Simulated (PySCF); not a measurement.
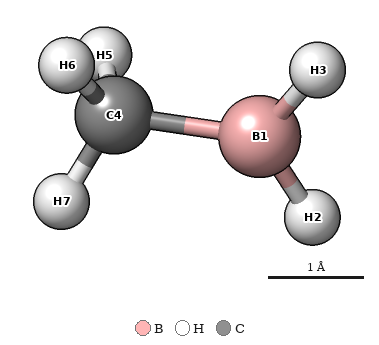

*The starting structure (ball-and-stick view, seen at a tilt; atoms are numbered from 1 in the order of the input).*

## CH5B: geometry relaxation (part 1 of 2)

System: CH5B, SMILES [H]B([H])C.
Method: HF/6-31+G*, RHF (PySCF 2.14.0).

The geometry comes from this level: GFN2-xTB. Figures and captions count atoms from 1; the log counts them from 0 in places.

**The input (calc.py)**
```python
from pyscf import gto
from pyscf.geomopt.geometric_solver import kernel as optimise

mol = gto.Mole()
mol.atom = 'input.xyz'
mol.max_memory = 1860
mol.basis = '6-31+g*'
mol.spin = 0
mol.charge = 0
mol.verbose = 3
mol.build()

calc0 = mol.RHF()
calc0.conv_tol = 1e-10
converged, mol_eq = optimise(calc0, maxsteps=60, convergence_set='GAU_TIGHT')
print('converged:', converged)
print(mol_eq.tostring())

calc0.reset(mol_eq)
mol = mol_eq
calc0.kernel()
if not calc0.converged:
    calc0 = calc0.newton().run(calc0.mo_coeff, calc0.mo_occ)
etot = calc0.e_tot
print('E(%s) = %.9f' % ('HF', etot))
```

**File input.xyz**
```
7
CH5B
B      0.444840     0.781100     0.006260
H      1.614940     0.782320     0.008990
H     -0.129680     1.798100    -0.061390
C     -0.337160    -0.573970     0.039720
H     -0.405600    -0.929380    -0.991140
H     -1.358290    -0.496260     0.405500
H      0.170950    -1.361910     0.592050
```

Run on 1 thread of Intel Xeon (Sapphire Rapids), 16 GiB of memory available, shared host.

Command:
```bash
OMP_NUM_THREADS=1 python calc.py
```

**Log**
```
#|     Arguments passed to driver run_optimizer():      |#
convergence_set           GAU_TIGHT
customengine              <pyscf.geomopt.geometric_solver.PySCFEngine object>
maxiter                   60
----------------------------------------------------------
Custom engine selected.
Bonds will be generated from interatomic distances less than 1.20 times sum of covalent radii
21 internal coordinates being used (instead of 21 Cartesians)
Internal coordinate system (atoms numbered from 1):
Distance 1-2
Distance 1-3
Distance 1-4
Distance 4-5
Distance 4-6
Distance 4-7
Angle 2-1-4
Angle 3-1-4
Angle 1-4-5
Angle 1-4-6
Angle 1-4-7
Angle 5-4-6
Angle 5-4-7
Angle 6-4-7
Out-of-Plane 1-2-3-4
Dihedral 2-1-4-5
Dihedral 2-1-4-6
Dihedral 2-1-4-7
Dihedral 3-1-4-5
Dihedral 3-1-4-6
Dihedral 3-1-4-7
Translation-X 1-7
Translation-Y 1-7
Translation-Z 1-7
Rotation-A 1-7
Rotation-B 1-7
Rotation-C 1-7
<class 'geometric.internal.Distance'> : 6
<class 'geometric.internal.Angle'> : 8
<class 'geometric.internal.OutOfPlane'> : 1
<class 'geometric.internal.Dihedral'> : 6
<class 'geometric.internal.TranslationX'> : 1
<class 'geometric.internal.TranslationY'> : 1
<class 'geometric.internal.TranslationZ'> : 1
<class 'geometric.internal.RotationA'> : 1
<class 'geometric.internal.RotationB'> : 1
<class 'geometric.internal.RotationC'> : 1
> ===== Optimization Info: ====
> Job type: Energy minimization
> Maximum number of optimization cycles: 60
> Initial / maximum trust radius (Angstrom): 0.100 / 0.300
> Convergence Criteria:
> Will converge when all 5 criteria are reached:
>  |Delta-E| < 1.00e-06
>  RMS-Grad  < 1.00e-05
>  Max-Grad  < 1.50e-05
>  RMS-Disp  < 4.00e-05
>  Max-Disp  < 6.00e-05
> === End Optimization Info ===

Geometry optimization cycle 1
Cartesian coordinates (Angstrom)
 Atom        New coordinates             dX        dY        dZ
   B   0.444840   0.781100   0.006260    0.000000  0.000000  0.000000
   H   1.614940   0.782320   0.008990    0.000000  0.000000  0.000000
   H  -0.129680   1.798100  -0.061390    0.000000 -0.000000  0.000000
   C  -0.337160  -0.573970   0.039720    0.000000  0.000000  0.000000
   H  -0.405600  -0.929380  -0.991140    0.000000  0.000000  0.000000
   H  -1.358290  -0.496260   0.405500    0.000000  0.000000  0.000000
   H   0.170950  -1.361910   0.592050    0.000000  0.000000  0.000000

WARN: Mole.unit (angstrom) is changed to Bohr

converged SCF energy = -65.4413362727724
--------------- RHF_Scanner gradients ---------------
         x                y                z
0 B     0.0046539449     0.0078468757    -0.0009527312
1 H    -0.0118256533    -0.0015146521     0.0002308048
2 H     0.0044249242    -0.0109973000     0.0009642611
3 C     0.0040209255     0.0059806225    -0.0034385792
4 H    -0.0001628202     0.0000702985     0.0018562828
5 H    -0.0007918504    -0.0005380948     0.0006522091
6 H    -0.0003194708    -0.0008477498     0.0006877526
----------------------------------------------
cycle 1: E = -65.4413362728  dE = -65.4413  norm(grad) = 0.0209202
Step    0 : Gradient = 7.907e-03/1.192e-02 (rms/max) Energy = -65.4413362728
Hessian Eigenvalues: 2.30000e-02 2.74882e-02 5.00000e-02 ... 3.45192e-01 3.50261e-01 3.51094e-01

Geometry optimization cycle 2
Cartesian coordinates (Angstrom)
 Atom        New coordinates             dX        dY        dZ
   B   0.442092   0.777093   0.009654   -0.002748 -0.004007  0.003394
   H   1.635105   0.803069   0.007232    0.020165  0.020749 -0.001758
   H  -0.121011   1.826336  -0.064914    0.008669  0.028236 -0.003524
   C  -0.345406  -0.587333   0.043072   -0.008246 -0.013363  0.003352
   H  -0.410777  -0.937717  -0.992567   -0.005177 -0.008337 -0.001427
   H  -1.366049  -0.507585   0.405619   -0.007759 -0.011325  0.000119
   H   0.166046  -1.373863   0.591894   -0.004904 -0.011953 -0.000156
converged SCF energy = -65.4419054608664
--------------- RHF_Scanner gradients ---------------
         x                y                z
0 B    -0.0004682432    -0.0008648583     0.0002538563
1 H     0.0001474340     0.0013543246    -0.0001742602
2 H     0.0010903393     0.0007795279    -0.0000539622
3 C    -0.0000444062     0.0000677192    -0.0001521821
4 H    -0.0001838645    -0.0004182594    -0.0000161943
5 H    -0.0003111212    -0.0004469366     0.0000475430
6 H    -0.0002301383    -0.0004715172     0.0000951995
----------------------------------------------
cycle 2: E = -65.4419054609  dE = -0.000569188  norm(grad) = 0.00235357
Step    1 : Displace = 1.879e-02/2.975e-02 (rms/max) Trust = 1.000e-01 (=) Grad = 8.896e-04/1.373e-03 (rms/max) E (change) = -65.4419054609 (-5.692e-04) Quality = 0.859
Hessian Eigenvalues: 2.29941e-02 2.75432e-02 5.00000e-02 ... 3.45573e-01 3.50237e-01 3.51006e-01

Geometry optimization cycle 3
Cartesian coordinates (Angstrom)
 Atom        New coordinates             dX        dY        dZ
   B   0.443106   0.778858   0.008828    0.001014  0.001765 -0.000826
   H   1.637611   0.786370   0.008857    0.002506 -0.016699  0.001625
   H  -0.136642   1.820434  -0.065373   -0.015632 -0.005903 -0.000459
   C  -0.343347  -0.583932   0.043100    0.002059  0.003401  0.000029
   H  -0.407927  -0.931929  -0.993351    0.002850  0.005788 -0.000784
   H  -1.363113  -0.501351   0.406097    0.002935  0.006235  0.000478
   H   0.170314  -1.368450   0.591832    0.004268  0.005414 -0.000062
converged SCF energy = -65.441925804537
--------------- RHF_Scanner gradients ---------------
         x                y                z
0 B     0.0001383799     0.0002334043     0.0000119318
1 H     0.0010009297    -0.0008552069     0.0000446224
2 H    -0.0012438213     0.0004595148     0.0000297887
3 C     0.0000959049     0.0002000351    -0.0001185699
4 H    -0.0000193220    -0.0001090235    -0.0000297307
5 H     0.0000387267     0.0000261482     0.0000085573
6 H    -0.0000107978     0.0000451280     0.0000534004
----------------------------------------------
cycle 3: E = -65.4419258045  dE = -2.03437e-05  norm(grad) = 0.00191097
Step    2 : Displace = 1.018e-02/1.697e-02 (rms/max) Trust = 1.414e-01 (+) Grad = 7.223e-04/1.326e-03 (rms/max) E (change) = -65.4419258045 (-2.034e-05) Quality = 0.383
Hessian Eigenvalues: 2.29348e-02 2.75850e-02 5.00000e-02 ... 3.45848e-01 3.49532e-01 3.50855e-01

Geometry optimization cycle 4
Cartesian coordinates (Angstrom)
 Atom        New coordinates             dX        dY        dZ
   B   0.442271   0.777443   0.009088   -0.000835 -0.001415  0.000261
   H   1.634863   0.792124   0.008726   -0.002748  0.005754 -0.000131
   H  -0.130274   1.820815  -0.066002    0.006368  0.000382 -0.000629
   C  -0.344066  -0.585184   0.043403   -0.000718 -0.001252  0.000303
   H  -0.408535  -0.932319  -0.993191   -0.000608 -0.000390  0.000161
   H  -1.363915  -0.502822   0.406353   -0.000802 -0.001471  0.000256
   H   0.169657  -1.370057   0.591612   -0.000657 -0.001607 -0.000220
converged SCF energy = -65.4419413746822
--------------- RHF_Scanner gradients ---------------
         x                y                z
0 B    -0.0000242969    -0.0000428721     0.0000174070
1 H    -0.0000199110    -0.0000092227    -0.0000264611
2 H     0.0000019587    -0.0000151868     0.0000546267
3 C     0.0000521077     0.0001147566    -0.0001573512
4 H     0.0000059148    -0.0000528111     0.0000483283
5 H    -0.0000154132     0.0000063862     0.0000084318
6 H    -0.0000003601    -0.0000010500     0.0000550185
----------------------------------------------
cycle 4: E = -65.4419413747  dE = -1.55701e-05  norm(grad) = 0.000237303
Step    3 : Displace = 3.649e-03/6.410e-03 (rms/max) Trust = 1.414e-01 (=) Grad = 8.969e-05/2.016e-04 (rms/max) E (change) = -65.4419413747 (-1.557e-05) Quality = 1.010
Hessian Eigenvalues: 2.27622e-02 2.75412e-02 5.00000e-02 ... 3.45299e-01 3.49981e-01 3.50892e-01

Geometry optimization cycle 5
Cartesian coordinates (Angstrom)
 Atom        New coordinates             dX        dY        dZ
   B   0.442289   0.777452   0.009203    0.000018  0.000009  0.000114
   H   1.634910   0.792247   0.009203    0.000047  0.000123  0.000478
   H  -0.130203   1.820808  -0.066922    0.000071 -0.000007 -0.000920
   C  -0.344113  -0.585304   0.043721   -0.000047 -0.000120  0.000317
   H  -0.408726  -0.931613  -0.993187   -0.000191  0.000707  0.000003
   H  -1.363918  -0.503089   0.406739   -0.000003 -0.000267  0.000386
   H   0.169761  -1.370501   0.591233    0.000104 -0.000444 -0.000379
converged SCF energy = -65.4419416787787
--------------- RHF_Scanner gradients ---------------
         x                y                z
0 B     0.0000000952     0.0000055047     0.0000125788
1 H    -0.0000037483     0.0000013457    -0.0000341807
2 H     0.0000086705     0.0000034419     0.0000464367
3 C    -0.0000162891     0.0000144106    -0.0000819503
4 H     0.0000181065    -0.0000364440     0.0000319014
5 H    -0.0000061375     0.0000042505    -0.0000096568
6 H    -0.0000006974     0.0000074905     0.0000348709
----------------------------------------------
cycle 5: E = -65.4419416788  dE = -3.04097e-07  norm(grad) = 0.000122067
Step    4 : Displace = 5.776e-04/9.232e-04 (rms/max) Trust = 2.000e-01 (+) Grad = 4.614e-05/8.479e-05 (rms/max) E (change) = -65.4419416788 (-3.041e-07) Quality = 1.723
Hessian Eigenvalues: 5.18572e-03 2.79624e-02 5.00000e-02 ... 3.49116e-01 3.50735e-01 3.96075e-01

Geometry optimization cycle 6
Cartesian coordinates (Angstrom)
 Atom        New coordinates             dX        dY        dZ
   B   0.442349   0.777329   0.009556    0.000060 -0.000123  0.000353
   H   1.634992   0.792533   0.011984    0.000082  0.000286  0.002780
   H  -0.130248   1.820309  -0.071191   -0.000045 -0.000499 -0.004269
   C  -0.344053  -0.585569   0.044808    0.000059 -0.000264  0.001088
   H  -0.409987  -0.928575  -0.993294   -0.001261  0.003038 -0.000107
   H  -1.363499  -0.503819   0.408749    0.000419 -0.000730  0.002010
   H   0.170446  -1.372209   0.589379    0.000685 -0.001708 -0.001854
converged SCF energy = -65.4419424685356
--------------- RHF_Scanner gradients ---------------
         x                y                z
0 B     0.0000289034     0.0000803431    -0.0000156480
1 H     0.0000151509     0.0000068331    -0.0000517947
2 H     0.0000212804     0.0000238503     0.0000250682
3 C    -0.0001426636    -0.0001605318     0.0001443177
4 H     0.0000603386     0.0000216770    -0.0000340798
5 H     0.0000167181     0.0000018088    -0.0000532832
6 H     0.0000002721     0.0000260196    -0.0000145803
----------------------------------------------
cycle 6: E = -65.4419424685  dE = -7.89757e-07  norm(grad) = 0.000297286
Step    5 : Displace = 2.675e-03/4.294e-03 (rms/max) Trust = 2.828e-01 (+) Grad = 1.124e-04/2.587e-04 (rms/max) E (change) = -65.4419424685 (-7.898e-07) Quality = 1.336
Hessian Eigenvalues: 2.51805e-03 2.82629e-02 5.00000e-02 ... 3.49106e-01 3.50743e-01 4.29268e-01

Geometry optimization cycle 7
Cartesian coordinates (Angstrom)
 Atom        New coordinates             dX        dY        dZ
   B   0.442483   0.777185   0.009754    0.000134 -0.000144  0.000198
   H   1.635114   0.792942   0.015309    0.000122  0.000409  0.003325
   H  -0.130418   1.819667  -0.075329   -0.000170 -0.000642 -0.004138
   C  -0.343823  -0.585704   0.045425    0.000230 -0.000135  0.000617
   H  -0.411829  -0.926207  -0.993473   -0.001842  0.002367 -0.000179
   H  -1.362742  -0.504215   0.410893    0.000757 -0.000396  0.002144
   H   0.171215  -1.373667   0.587412    0.000769 -0.001458 -0.001968
converged SCF energy = -65.4419430767363
--------------- RHF_Scanner gradients ---------------
         x                y                z
0 B     0.0000254088     0.0000848442    -0.0000320253
1 H     0.0000220396     0.0000032542    -0.0000572776
2 H     0.0000213714     0.0000278971     0.0000133964
3 C    -0.0001606750    -0.0001784789     0.0002496615
4 H     0.0000762825     0.0000462497    -0.0000674621
5 H     0.0000211972    -0.0000080026    -0.0000698520
6 H    -0.0000056245     0.0000242364    -0.0000364408
----------------------------------------------
cycle 7: E = -65.4419430767  dE = -6.08201e-07  norm(grad) = 0.000392316
Step    6 : Displace = 2.680e-03/4.188e-03 (rms/max) Trust = 3.000e-01 (+) Grad = 1.483e-04/3.464e-04 (rms/max) E (change) = -65.4419430767 (-6.082e-07) Quality = 1.659
Hessian Eigenvalues: 8.62088e-04 2.82194e-02 5.00000e-02 ... 3.49356e-01 3.50835e-01 3.92255e-01

Geometry optimization cycle 8
Cartesian coordinates (Angstrom)
 Atom        New coordinates             dX        dY        dZ
   B   0.442999   0.776766   0.010102    0.000516 -0.000419  0.000348
   H   1.635495   0.794482   0.025862    0.000381  0.001540  0.010553
   H  -0.130931   1.817646  -0.087153   -0.000513 -0.002021 -0.011824
   C  -0.342982  -0.586058   0.046456    0.000841 -0.000354  0.001030
   H  -0.418164  -0.920464  -0.994107   -0.006336  0.005743 -0.000634
   H  -1.360042  -0.504856   0.417335    0.002701 -0.000641  0.006442
   H   0.173625  -1.377516   0.581496    0.002410 -0.003849 -0.005916
converged SCF energy = -65.441944586804
--------------- RHF_Scanner gradients ---------------
         x                y                z
0 B    -0.0000003346     0.0000522937    -0.0000562130
1 H     0.0000278715    -0.0000068625    -0.0000573207
2 H     0.0000146831     0.0000265552    -0.0000091703
3 C    -0.0001271004    -0.0001217874     0.0003921644
4 H     0.0000876974     0.0000755958    -0.0001172148
5 H     0.0000180668    -0.0000311834    -0.0000855135
6 H    -0.0000208838     0.0000053887    -0.0000667321
----------------------------------------------
cycle 8: E = -65.4419445868  dE = -1.51007e-06  norm(grad) = 0.000486275
Step    7 : Displace = 7.918e-03/1.200e-02 (rms/max) Trust = 3.000e-01 (=) Grad = 1.838e-04/4.299e-04 (rms/max) E (change) = -65.4419445868 (-1.510e-06) Quality = 1.431
Hessian Eigenvalues: 5.35772e-04 2.81157e-02 5.00000e-02 ... 3.49891e-01 3.50994e-01 3.76747e-01

Geometry optimization cycle 9
Cartesian coordinates (Angstrom)
 Atom        New coordinates             dX        dY        dZ
   B   0.443652   0.776358   0.010208    0.000653 -0.000408  0.000106
   H   1.635865   0.796449   0.037444    0.000369  0.001966  0.011582
   H  -0.131378   1.815484  -0.098838   -0.000447 -0.002162 -0.011685
   C  -0.342012  -0.586447   0.046664    0.000970 -0.000389  0.000209
   H  -0.425601  -0.915911  -0.994866   -0.007437  0.004553 -0.000759
   H  -1.356796  -0.504982   0.424047    0.003245 -0.000126  0.006712
   H   0.176271  -1.380950   0.575330    0.002646 -0.003434 -0.006166
converged SCF energy = -65.4419460162293
--------------- RHF_Scanner gradients ---------------
         x                y                z
0 B    -0.0000212519     0.0000014287    -0.0000566683
1 H     0.0000226036    -0.0000118214    -0.0000422908
2 H     0.0000036891     0.0000154002    -0.0000198784
3 C    -0.0000532404    -0.0000193057     0.0003755537
4 H     0.0000688471     0.0000696611    -0.0001179883
5 H     0.0000065876    -0.0000418553    -0.0000723503
6 H    -0.0000272350    -0.0000135076    -0.0000663777
```

Cost: the PySCF run behind this (7 atoms in its input) needed 11 s on one thread of Intel Xeon Platinum 8488C (Sapphire Rapids). The machine was shared with other jobs.
